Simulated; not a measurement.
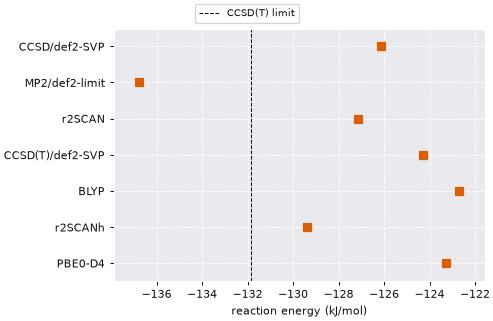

Electronic reaction energy of CH₅F₂NSi (N[SiH2]C(F)F) + BH₃O (BO) → BSiNH₆O (BO[SiH2]N) + CH₂F₂ (FCF) (SMILES in brackets) at several levels (functionals in def2-TZVPP unless a basis is named), isolated molecules at PBE0-D4 triple-zeta geometries, minima by their frequencies, no zero-point or thermal terms. The line is frozen-core CCSD(T) at the basis limit (MP2 extrapolated from triple and quadruple zeta, plus CCSD(T) less MP2 in a smaller set). No dispersion term is added to r2SCAN, BLYP and r2SCANh. The distance of CCSD/def2-SVP and CCSD(T)/def2-SVP to the limit includes basis error.

> Which level comes closest to the line (CCSD(T) limit), and which misses most?

Closest r2SCANh (−129.4 kJ/mol), against −131.9 kJ/mol; farthest BLYP (−122.7 kJ/mol).

> Give the values.

| level | kJ/mol | less CCSD(T) limit |
| --- | --- | --- |
| CCSD/def2-SVP | −126.1 | 5.7 |
| MP2/def2-limit | −136.8 | −4.9 |
| r2SCAN | −127.1 | 4.7 |
| CCSD(T)/def2-SVP | −124.3 | 7.6 |
| BLYP | −122.7 | 9.2 |
| r2SCANh | −129.4 | 2.4 |
| PBE0-D4 | −123.3 | 8.6 |
| CCSD(T) limit | −131.9 | 0.0 |

Known limits of this run: one conformer of each flexible molecule.
